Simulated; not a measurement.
**GaAs5: what a guessed cell relaxes into**

Where does this trial cell of GaAs5 go when cell and atoms are let free?

Program: an electronic-structure code. Level of theory: DFT PBE, scalar-relativistic, plane waves, PAW. These are calculated values, not measurements.

## Step 1: Starting point

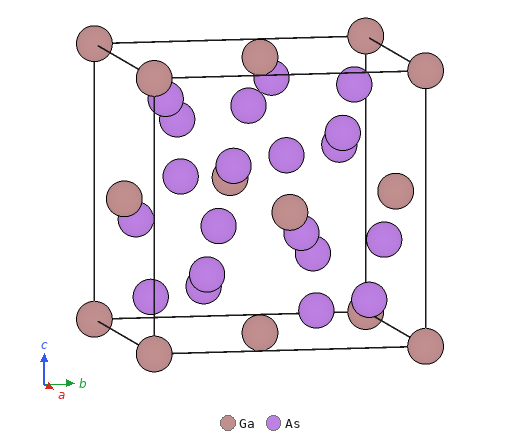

Start, viewed slightly off an axis; gallium pink, arsenic purple. Atoms on the faces are drawn again on the opposite ones. The cell drawn here is the conventional one.

Structure file:

```
CELL_PARAMETERS angstrom
0.00000 4.05687 4.05687
4.05687 0.00000 4.05687
4.05687 4.05687 0.00000
ATOMIC_POSITIONS crystal
Ga 0.00000 0.00000 0.00000
As 0.12500 0.62500 0.62500
As 0.62500 0.62500 0.62500
As 0.62500 0.12500 0.62500
As 0.62500 0.62500 0.12500
As 0.25000 0.25000 0.25000
```

Recipe of the guess: species swapped into a database cell of LuCu5 (F-43m, No. 216), with Ga on the Lu sites and As on the Cu sites. Its size is a rough estimate.

## Step 2: Probe: one point on a coarse mesh

The input, input.yaml:

```yaml
crystal:
  lattice:
    - [0.0, 4.05686502, 4.05686502]
    - [4.05686502, 0.0, 4.05686502]
    - [4.05686502, 4.05686502, 0.0]
  atoms:
    - { symbol: Ga, position: [0.0, 0.0, 0.0] }
    - { symbol: As, position: [0.125, 0.625, 0.625] }
    - { symbol: As, position: [0.625, 0.625, 0.625] }
    - { symbol: As, position: [0.625, 0.125, 0.625] }
    - { symbol: As, position: [0.625, 0.625, 0.125] }
    - { symbol: As, position: [0.25, 0.25, 0.25] }
basis:
  ecutwfc: 420
kpoints:
  mp_grid: { grid: [4, 4, 4] }
hamiltonian:
  xc: pbe
scf:
  occupations: { method: gaussian, width: 0.1 }
  lower_state_search: "off"
output:
  forces: true
  stress: true
  eigenvalues: true
```

Launch:

```
$ dft run input.yaml --threads 1 --pin off --max-ram 2560MiB --backend cpu --events-out ev --progress --plain --runs-dir out
```

Standard output, cut to the lines that bear on the results:

```text
[...]
SCF converged after 8 iterations
Free energy (F): -28061.065590 eV
[...]
E sigma→0 (E₀):  -28061.055533 eV
Entropy (-TS):   -0.020112 eV (-3.352 meV/atom)
Fermi energy:    9.524723 eV
[...]
--- Forces (eV/Å), atoms counted from 1 ---
  atom   1  Ga     0.00000000     0.00000000     0.00000000
  atom   2  As    -0.09785604     0.09785604     0.09785604
  atom   3  As    -0.09785604    -0.09785604    -0.09785604
  atom   4  As     0.09785604    -0.09785604     0.09785604
  atom   5  As     0.09785604     0.09785604    -0.09785604
  atom   6  As     0.00000000    -0.00000000     0.00000000
[...]
--- Stress (GPa, compression-positive) ---
       -5.167329       0.000000       0.000000
        0.000000      -5.167329       0.000000
        0.000000       0.000000      -5.167329
  P = ⅓ Tr σ = -5.1673 GPa (-51.673 kbar)
--- Band table (eV; the first three rows and the last of 8) ---
[...]
```

Run time: 5.1 s. Hardware: 1 thread of Intel Xeon Platinum 8259CL at 2.50GHz (Skylake/Cascade Lake), shared host; peak memory 0.43 GiB.

From the probe: pressure -5.2 GPa, largest force 0.17 eV/Å, gap on this mesh none (metal). A cheap, loose relaxation comes first.

## Step 3: Rough relaxation on the coarse mesh

input.yaml: that of step 2 with these lines changed.

```diff
@@ -25 +25,6 @@
   eigenvalues: true
+relax:
+  adjacent_minimum: "off"
+  f_tol: 0.04
+  max_steps: 70
+  cell: { stress_tol: 0.4 }
```

Launch:

```
$ dft run input.yaml --threads 1 --pin off --max-ram 2560MiB --backend cpu --events-out ev --progress --plain --runs-dir out
```

Standard output:

```text
Warning: RAYON_NUM_THREADS=1 ignored (pool sized by the plan → 1); use --threads N
Engine: dft, x86_64-unknown-linux-gnu
Pseudopotentials: kind: paw
Pseudopotential: Ga, paw, valence charge 13, recommended cutoff 420 eV (normal), Ga.paw
Pseudopotential: As, paw, valence charge 15, recommended cutoff 420 eV (normal), As.paw
Functional definition: PBE
  parameter kappa = 0.804
  parameter beta = 0.06672455060314922
  exchange = pbe_x(kappa = kappa, mu = beta*pi^2/3)
  correlation = pbe_c(beta = beta)
Crystal: 6 atoms, lattice volume = 133.537 Å³
Basis set: ecut = 420 eV, 2637 PW (Γ), exchange–correlation on 80×80×80 points (8 copies of the dense FFT grid, shifted against one another)
Bands: 53, of which v1, the nominal top of the filled ones, is band 44 counted from 1 (43 counted from 0)
Symmetry: 24 space group operations
Space group: F-43m (ITA 216), of the structure as read, at distance tolerance 5.1e-5 Å
k-points: 8 of 64 (time reversal used)
Non-local potential: Ga, projectors of the file, l = 0: 2, l = 1: 2, l = 2: 3, l = 3: 1
Non-local potential: As, projectors of the file, l = 0: 2, l = 1: 2, l = 2: 3, l = 3: 1
PAW form: soft (Blöchl's): semilocal exchange-correlation on the pseudo side does not see the compensation charge
PAW one-centre angular grid: Ga, 590 points (default); XC on 64 Gauss nodes
PAW one-centre angular grid: As, 590 points (default); XC on 64 Gauss nodes
Initial density: superposition of atomic densities (neutral atoms: chi_scale 0, normalization atom), corrected by the library's trained network
Initial wavefunctions: pseudopotential atomic-orbital guess
Functional: x = pbe(κ = 0.804, μ = 0.2195149727645171), c = pbe(β = 0.06672455060314922)
SCF iter   1: F=—  HF=-28061.069501 eV  |F-HF|=—  |Δ(HF+E_count)|=         —  Δρ=2.55e-3  dr2=2.00e-2  ethr=1.77e-3  ⟨swp⟩=6.8  Hψ=1504  notcnv=0  defer=3
preconditioner: auto → Kerker (q_TF=auto, 2.545 Å⁻¹)  [metal: Δε(μ)=0.115 eV  Ē_g=10.398 eV  σ=0.100 eV  W_gap=0.48  n_scr=26 (ndim 8)  ℏωp=19.8 eV  f_vac=0.000  D(μ)=4.12/eV (n_scr^D=26)]
SCF iter   2: F=—  HF=-28061.066084 eV  |F-HF|=—  |Δ(HF+E_count)|=   3.42e-3  Δρ=1.29e-3  dr2=3.94e-3  ethr=2.27e-5  ⟨swp⟩=1.0  Hψ=488  notcnv=0  defer=3
preconditioner: auto → Resta (q_TF=auto, 2.545 Å⁻¹)  ε∞=4.6  [insulator: Δε(μ)=0.135 eV  Ē_g=10.399 eV  σ=0.100 eV  W_gap=0.52  n_scr=26 (ndim 8)  ℏωp=19.8 eV  f_vac=0.000  D(μ)=4.04/eV (n_scr^D=26)  ε∞_Penn≈4.6]
SCF iter   3: F=—  HF=-28061.065701 eV  |F-HF|=—  |Δ(HF+E_count)|=   3.82e-4  Δρ=4.44e-4  dr2=3.66e-4  ethr=4.48e-6  ⟨swp⟩=2.0  Hψ=686  notcnv=0  defer=3
SCF iter   4: F=—  HF=-28061.065574 eV  |F-HF|=—  |Δ(HF+E_count)|=   1.28e-4  Δρ=2.08e-4  dr2=5.34e-5  ethr=4.16e-7  ⟨swp⟩=2.0  Hψ=722  notcnv=0  defer=3
SCF iter   5: F=—  HF=-28061.065593 eV  |F-HF|=—  |Δ(HF+E_count)|=   1.93e-5  Δρ=5.27e-5  dr2=2.84e-6  ethr=6.06e-8  ⟨swp⟩=2.0  Hψ=722  notcnv=0  defer=3
SCF iter   6: F=—  HF=-28061.065590 eV  |F-HF|=—  |Δ(HF+E_count)|=   3.08e-6  Δρ=2.45e-5  dr2=6.31e-7  ethr=3.23e-9  ⟨swp⟩=2.0  Hψ=742  notcnv=0  defer=3
SCF iter   7: F=—  HF=-28061.065590 eV  |F-HF|=—  |Δ(HF+E_count)|=   2.19e-7  Δρ=6.22e-6  dr2=3.76e-8  ethr=1.14e-10  ⟨swp⟩=6.6  Hψ=1933  notcnv=0
SCF iter   8: F=-28061.065590 eV  HF=-28061.065590 eV  |F-HF|=4.59e-8  |Δ(HF+E_count)|=   4.70e-9  Δρ=3.47e-6  dr2=1.01e-8  ethr=4.27e-11  ⟨swp⟩=4.0  Hψ=1484  notcnv=0
SCF 1 converged in 8 iterations: F = -28061.065590 eV  dr2 = 1.01e-8
relax step   1: F+E_penalty+E_count = -28061.06558966 eV  Δ(F+E_penalty+E_count) = +0.000e0 eV  max|allowed force component| = 9.786e-2 eV/Å  Δτ_max = 0.0000 Å  P = -5.167 GPa  Ω = 133.537 Å³  (8 SCF iters, dr2 threshold 1.00e-7 eV, accepted)
Crystal: 6 atoms, lattice volume = 118.885 Å³
Basis set: ecut = 420 eV, 2277 PW (Γ), exchange–correlation on 80×80×80 points (8 copies of the dense FFT grid, shifted against one another)
Initial density: handed on by an earlier stage of this run
Initial wavefunctions: those handed on with the density
iter 1 solved again at ethr=7.21e-6 eV; its pass at ethr=3.10e-3 eV (dr2=6.34e-3 eV) is discarded
SCF iter   1: F=—  HF=-28061.258669 eV  |F-HF|=—  |Δ(HF+E_count)|=         —  Δρ=1.82e-3  dr2=6.24e-3  ethr=7.21e-6  ⟨swp⟩=1.9  Hψ=1941  notcnv=0
preconditioner: auto → Resta (q_TF=auto, 2.595 Å⁻¹)  ε∞=4.7  [insulator: Δε(μ)=0.250 eV  Ē_g=10.953 eV  σ=0.100 eV  W_gap=0.52  n_scr=26 (ndim 8)  ℏωp=21.0 eV  f_vac=0.000  D(μ)=3.74/eV (n_scr^D=26)  ε∞_Penn≈4.7]
SCF iter   2: F=—  HF=-28061.257739 eV  |F-HF|=—  |Δ(HF+E_count)|=   9.30e-4  Δρ=1.05e-3  dr2=2.10e-3  ethr=7.09e-6  ⟨swp⟩=2.0  Hψ=514  notcnv=0
SCF iter   3: F=—  HF=-28061.257481 eV  |F-HF|=—  |Δ(HF+E_count)|=   2.58e-4  Δρ=4.14e-4  dr2=2.15e-4  ethr=2.38e-6  ⟨swp⟩=2.0  Hψ=579  notcnv=0
SCF iter   4: F=—  HF=-28061.257299 eV  |F-HF|=—  |Δ(HF+E_count)|=   1.82e-4  Δρ=8.86e-5  dr2=6.92e-6  ethr=2.44e-7  ⟨swp⟩=2.8  Hψ=763  notcnv=0
SCF iter   5: F=—  HF=-28061.257303 eV  |F-HF|=—  |Δ(HF+E_count)|=   3.18e-6  Δρ=3.63e-5  dr2=1.48e-6  ethr=7.87e-9  ⟨swp⟩=2.0  Hψ=689  notcnv=0
SCF iter   6: F=-28061.257303 eV  HF=-28061.257303 eV  |F-HF|=8.29e-9  |Δ(HF+E_count)|=   3.83e-7  Δρ=6.44e-6  dr2=3.53e-8  ethr=6.82e-10  ⟨swp⟩=6.1  Hψ=1748  notcnv=0
SCF 2 converged in 6 iterations: F = -28061.257303 eV  dr2 = 3.53e-8
relax step   2: F+E_penalty+E_count = -28061.25730296 eV  Δ(F+E_penalty+E_count) = -1.917e-1 eV  max|allowed force component| = 1.381e-2 eV/Å  Δτ_max = 0.0181 Å  P = +1.992 GPa  Ω = 118.885 Å³  energy of the carried Pulay correction = +2.279e-3 eV  (6 SCF iters, dr2 threshold 6.00e-7 eV, accepted)
Crystal: 6 atoms, lattice volume = 122.593 Å³
Basis set: ecut = 420 eV, 2421 PW (Γ), exchange–correlation on 80×80×80 points (8 copies of the dense FFT grid, shifted against one another)
iter 1 solved again at ethr=4.95e-7 eV; its pass at ethr=3.10e-3 eV (dr2=4.35e-4 eV) is discarded
SCF iter   1: F=—  HF=-28061.276306 eV  |F-HF|=—  |Δ(HF+E_count)|=         —  Δρ=4.27e-4  dr2=4.34e-4  ethr=4.95e-7  ⟨swp⟩=2.5  Hψ=1921  notcnv=0
preconditioner: auto → Resta (q_TF=auto, 2.582 Å⁻¹)  ε∞=4.7  [insulator: Δε(μ)=0.239 eV  Ē_g=10.765 eV  σ=0.100 eV  W_gap=0.50  n_scr=26 (ndim 8)  ℏωp=20.7 eV  f_vac=0.000  D(μ)=3.57/eV (n_scr^D=26)  ε∞_Penn≈4.7]
SCF iter   2: F=—  HF=-28061.276239 eV  |F-HF|=—  |Δ(HF+E_count)|=   6.62e-5  Δρ=2.42e-4  dr2=1.41e-4  ethr=4.94e-7  ⟨swp⟩=2.0  Hψ=533  notcnv=0
SCF iter   3: F=—  HF=-28061.276222 eV  |F-HF|=—  |Δ(HF+E_count)|=   1.74e-5  Δρ=1.01e-4  dr2=1.38e-5  ethr=1.60e-7  ⟨swp⟩=2.0  Hψ=579  notcnv=0
SCF iter   4: F=—  HF=-28061.276212 eV  |F-HF|=—  |Δ(HF+E_count)|=   1.03e-5  Δρ=2.41e-5  dr2=6.04e-7  ethr=1.57e-8  ⟨swp⟩=2.1  Hψ=689  notcnv=0
iter 5 did not close the SCF: its close was put off for the readings that it lacked (scf_convergence_deferred on its scf_iter line)
SCF iter   5: F=-28061.276212 eV  HF=-28061.276212 eV  |F-HF|=4.18e-8  |Δ(HF+E_count)|=   1.60e-7  Δρ=9.88e-6  dr2=1.37e-7  ethr=6.86e-10  ⟨swp⟩=2.5  Hψ=814  notcnv=0
SCF iter   6: F=-28061.276212 eV  HF=-28061.276212 eV  |F-HF|=8.04e-10  |Δ(HF+E_count)|=   1.59e-8  Δρ=1.91e-6  dr2=3.37e-9  ethr=1.56e-10  ⟨swp⟩=1.5  Hψ=1267  notcnv=0
SCF 3 converged in 6 iterations: F = -28061.276212 eV  dr2 = 3.37e-9
relax step   3: F+E_penalty+E_count = -28061.27621196 eV  Δ(F+E_penalty+E_count) = -1.891e-2 eV  max|allowed force component| = 3.724e-2 eV/Å  Δτ_max = 0.0000 Å  P = -0.250 GPa  Ω = 122.593 Å³  energy of the carried Pulay correction = +1.678e-3 eV  (6 SCF iters, dr2 threshold 6.00e-7 eV, accepted)
Initial wavefunctions: pseudopotential atomic-orbital guess (no wavefunctions were taken with the density)
iter 1 solved again at ethr=1.33e-8 eV; its pass at ethr=3.10e-3 eV (dr2=1.17e-5 eV) is discarded
SCF iter   1: F=—  HF=-28061.274533 eV  |F-HF|=—  |Δ(HF+E_count)|=         —  Δρ=5.70e-5  dr2=1.36e-6  ethr=1.33e-8  ⟨swp⟩=3.0  Hψ=2456  notcnv=0
preconditioner: auto → Resta (q_TF=auto, 2.582 Å⁻¹)  ε∞=4.7  [insulator: Δε(μ)=0.239 eV  Ē_g=10.775 eV  σ=0.100 eV  W_gap=0.50  n_scr=26 (ndim 8)  ℏωp=20.7 eV  f_vac=0.000  D(μ)=3.57/eV (n_scr^D=26)  ε∞_Penn≈4.7]
SCF iter   2: F=—  HF=-28061.274529 eV  |F-HF|=—  |Δ(HF+E_count)|=   3.90e-6  Δρ=5.56e-5  dr2=1.78e-6  ethr=1.54e-9  ⟨swp⟩=2.1  Hψ=782  notcnv=0
SCF iter   3: F=—  HF=-28061.274529 eV  |F-HF|=—  |Δ(HF+E_count)|=   2.55e-7  Δρ=1.70e-5  dr2=1.66e-7  ethr=1.54e-9  ⟨swp⟩=2.0  Hψ=565  notcnv=0
SCF iter   4: F=—  HF=-28061.274529 eV  |F-HF|=—  |Δ(HF+E_count)|=   1.06e-7  Δρ=4.23e-6  dr2=1.54e-8  ethr=1.89e-10  ⟨swp⟩=2.0  Hψ=580  notcnv=0
iter 5 did not close the SCF: its close was put off for the readings that it lacked (scf_convergence_deferred on its scf_iter line)
SCF iter   5: F=-28061.274529 eV  HF=-28061.274529 eV  |F-HF|=1.63e-9  |Δ(HF+E_count)|=   9.75e-9  Δρ=1.42e-6  dr2=1.35e-9  ethr=1.75e-11  ⟨swp⟩=2.0  Hψ=770  notcnv=0
SCF iter   6: F=-28061.274529 eV  HF=-28061.274529 eV  |F-HF|=1.46e-11  |Δ(HF+E_count)|=   2.47e-9  Δρ=2.22e-7  dr2=3.62e-11  ethr=1.54e-12  ⟨swp⟩=2.1  Hψ=1343  notcnv=0
SCF 4 converged in 6 iterations: F = -28061.274529 eV  dr2 = 3.62e-11
relax step   4: F+E_penalty+E_count = -28061.27452877 eV  Δ(F+E_penalty+E_count) = +1.683e-3 eV  max|allowed force component| = 3.725e-2 eV/Å  Δτ_max = 0.0000 Å  P = -0.250 GPa  Ω = 122.593 Å³  stress off target by 2.50e-1 GPa  SCF on the basis re-selected at this cell (its energy is not comparable with the rows above)  (6 SCF iters)
basis re-selected at this cell: Δ(F+E_penalty+E_count) = +1.683e-3 eV, ΔP = -0.001 GPa vs the last step (what re-selecting the basis moved, of the pressure what is left beyond the Pulay correction that the steps carried, after the strain that the cell walked since its last selection, with what the two solves' SCF thresholds leave and, on support functions, any second-order correction that the steps lacked; it is no measure of the basis error at this ecutwfc). This SCF's stress stands 2.50e-1 GPa from its target on what of the cell is left free (relax.cell.stress_tol is 4.00e-1 GPa) and its largest allowed force component is 3.72e-2 eV/Å (relax.f_tol is 4.00e-2 eV/Å): within both
SCF converged after 6 iterations
Free energy (F): -28061.274529 eV
Harris-Foulkes:  -28061.274529 eV  (|F-HF|=1.46e-11)
Internal energy: -28061.256675 eV  (E = F + TS)
E sigma→0 (E₀):  -28061.265602 eV
Entropy (-TS):   -0.017854 eV (-2.976 meV/atom)
Fermi energy:    10.761279 eV
--- Per-component energies (eV) ---
  E_band       = -1161.985097
  E_kinetic    = 621.802541
  E_local      = -9708.123353  (includes V_loc(G=0)·N_el)
  E_nonlocal   = -2934.346952
  E_hartree    = 5272.195350
  E_xc         = -464.724159
  E_vxc        = -452.766596  (∫ρ·V_xc dr)
  E_paw        = -11153.683642  (= ΣΔE_a)
  E_vpaw       = 767.058230  (= ΣTr[D̂ρ^β])
  E_aug_tail   = -0.000124  (compensation charges beyond the density's cutoff)
  E_ewald      = -9694.376335
  E_smearing   = -0.017854  (= −TS)
  E_closure    = 0.000000  (closes the sum)
  Σ components = -28061.274529   (vs F -28061.274529, Δ=0.00e0)
--- Forces (eV/Å), atoms counted from 1 ---
  atom   1  Ga     0.00000000    -0.00000000    -0.00000000
  atom   2  As    -0.03724977     0.03724977     0.03724977
  atom   3  As    -0.03724977    -0.03724977    -0.03724977
  atom   4  As     0.03724977    -0.03724977     0.03724977
  atom   5  As     0.03724977     0.03724977    -0.03724977
  atom   6  As     0.00000000    -0.00000000     0.00000000
  max |Σ_I F_I| component: 1.97e-17 eV/Å
--- Stress (GPa, compression-positive) ---
       -0.250214       0.000000       0.000000
        0.000000      -0.250214      -0.000000
        0.000000      -0.000000      -0.250214
  P = ⅓ Tr σ = -0.2502 GPa (-2.502 kbar)
--- Band table (eV; the first three rows and the last of 8) ---
  k-point 0: bands = ["-25.3349", "-25.3110", "-25.3110", "-25.3110", "-25.3078", "-25.3078", "-25.3047", "-25.3047", "-25.3047", "-25.3040", "-25.3040", "-25.2590", "-25.2590", "-25.2590", "-25.2525", "-25.2525", "-25.2525", "-25.2464", "-25.2464", "-25.2464", "-25.2420", "-25.2420", "-25.2226", "-25.2226", "-25.2226", "-3.7981", "-3.7981", "-3.7981", "-3.7965", "-3.7965", "-3.7938", "1.0371", "1.5947", "1.5947", "1.5947", "3.5344", "5.7422", "5.7422", "5.7422", "6.7974", "7.9962", "7.9962", "9.2988", "9.2988", "9.2988", "14.2935", "14.2935", "14.2935", "14.6914", "14.6914", "14.6914", "17.8954", "17.8954"]
  k-point 1: bands = ["-25.3286", "-25.3090", "-25.3090", "-25.3077", "-25.3052", "-25.3052", "-25.3045", "-25.3044", "-25.3044", "-25.2978", "-25.2978", "-25.2645", "-25.2575", "-25.2575", "-25.2566", "-25.2539", "-25.2539", "-25.2488", "-25.2488", "-25.2465", "-25.2430", "-25.2430", "-25.2307", "-25.2307", "-25.2226", "-3.8030", "-3.7985", "-3.7985", "-3.7959", "-3.7959", "-3.4359", "-0.0738", "1.0248", "1.4692", "1.4692", "4.5610", "5.9285", "6.0385", "6.0385", "7.6393", "7.6393", "7.7788", "10.5799", "10.7607", "10.7607", "12.4112", "12.4865", "12.4865", "14.7283", "14.7283", "14.7606", "15.5072", "17.1651"]
  k-point 2: bands = ["-25.3233", "-25.3082", "-25.3082", "-25.3058", "-25.3051", "-25.3051", "-25.3045", "-25.3045", "-25.2935", "-25.2823", "-25.2763", "-25.2763", "-25.2693", "-25.2693", "-25.2570", "-25.2547", "-25.2547", "-25.2481", "-25.2481", "-25.2465", "-25.2447", "-25.2447", "-25.2392", "-25.2392", "-25.2226", "-3.8054", "-3.7997", "-3.7997", "-3.7945", "-3.7945", "-2.7947", "-1.3644", "0.9054", "1.3603", "1.3603", "4.5916", "5.9679", "5.9679", "6.8616", "9.0060", "9.0060", "9.3418", "9.6492", "9.6492", "11.0604", "11.3057", "12.5546", "12.5546", "14.4573", "14.8331", "15.3428", "15.3428", "15.9876"]
  k-point 7: bands = ["-25.3090", "-25.3077", "-25.3057", "-25.3055", "-25.3047", "-25.3040", "-25.3017", "-25.3011", "-25.3007", "-25.2813", "-25.2787", "-25.2767", "-25.2727", "-25.2592", "-25.2587", "-25.2558", "-25.2555", "-25.2509", "-25.2504", "-25.2456", "-25.2453", "-25.2446", "-25.2428", "-25.2369", "-25.2363", "-3.8078", "-3.8039", "-3.7975", "-3.7971", "-3.7938", "-2.0113", "-1.7244", "-0.3285", "0.7928", "1.8010", "4.9357", "6.1154", "6.3476", "8.7308", "8.9150", "9.3584", "9.4490", "9.5914", "10.0323", "10.6924", "12.1430", "12.6737", "12.9311", "13.0254", "13.7767", "13.8016", "13.8743", "15.1503"]
--- Relaxed structure (3 steps of the walk, 3 accepted, 1 SCFs on fresh bases) ---
  F+E_penalty+E_count = -28061.27452877 eV   max|allowed force component| = 3.725e-2 eV/Å   (the final SCF, on the basis selected at the relaxed cell)
  cell:  # Å, volume = 122.5926 Å³
    - [-1.3247967285528532e-33, 3.942860409395165, 3.942860409395165]
    - [3.942860409395165, -1.0190744065791185e-34, 3.942860409395165]
    - [3.942860409395165, 3.942860409395165, -4.0762976263164716e-34]
  atoms:
    - { symbol: Ga, position: [4.175800491650175e-22, 1.3919334972205008e-22, -2.783866994431949e-22] }
    - { symbol: As, position: [0.12887959773722024, 0.62370680075426, 0.6237068007542599] }
    - { symbol: As, position: [0.62370680075426, 0.62370680075426, 0.62370680075426] }
    - { symbol: As, position: [0.62370680075426, 0.12887959773722024, 0.6237068007542599] }
    - { symbol: As, position: [0.62370680075426, 0.62370680075426, 0.12887959773722024] }
    - { symbol: As, position: [0.25, 0.25, 0.25] }
```

Wall time 20 s (1 thread of Intel Xeon Platinum 8259CL at 2.50GHz (Skylake/Cascade Lake), shared host); peak memory 0.42 GiB.

Step by step:

```
step  energy from step 1 (eV/cell)  largest force component (eV/Å)  pressure (GPa)  volume (Å³)
   1                        0.0000                          0.0979           -5.17       133.54
   2                       -0.1917                          0.0138            1.99       118.89
   3                       -0.2106                          0.0372           -0.25       122.59
   4                       -0.2089                          0.0372           -0.25       122.59
```

Step 1 is the start. Step 4 repeats the geometry before it on a plane-wave basis chosen anew for that cell, so its energy need not be comparable with the rows above.

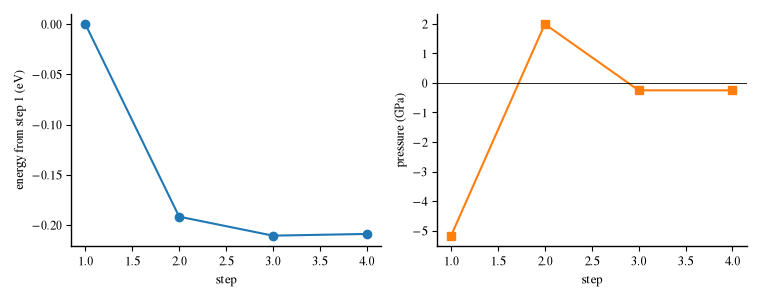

Energy and pressure along the relaxation.

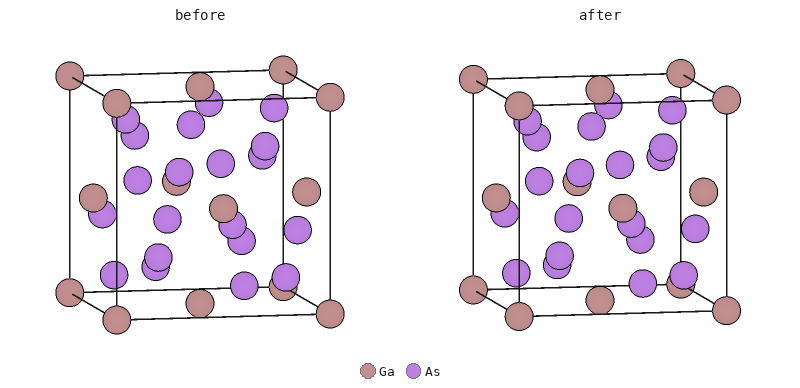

The structure before (left) and after (right) the relaxation, drawn at the same scale.

Lengths and angles in the start's conventional setting:

|  | before | after | change |
| --- | --- | --- | --- |
| a (Å) | 8.114 | 7.886 | -2.8 % |
| b (Å) | 8.114 | 7.886 | -2.8 % |
| c (Å) | 8.114 | 7.886 | -2.8 % |
| volume (Å³/atom) | 22.26 | 20.43 | -8.2 % |
| shortest distance (Å) | 2.869 | 2.759 | -3.8 % |
| space group (0.01 Å) | F-43m | F-43m | same |

The run keeps the 24 symmetry operations of the start, so it could not have lowered the symmetry.

(Continued in part 2 of 3.)
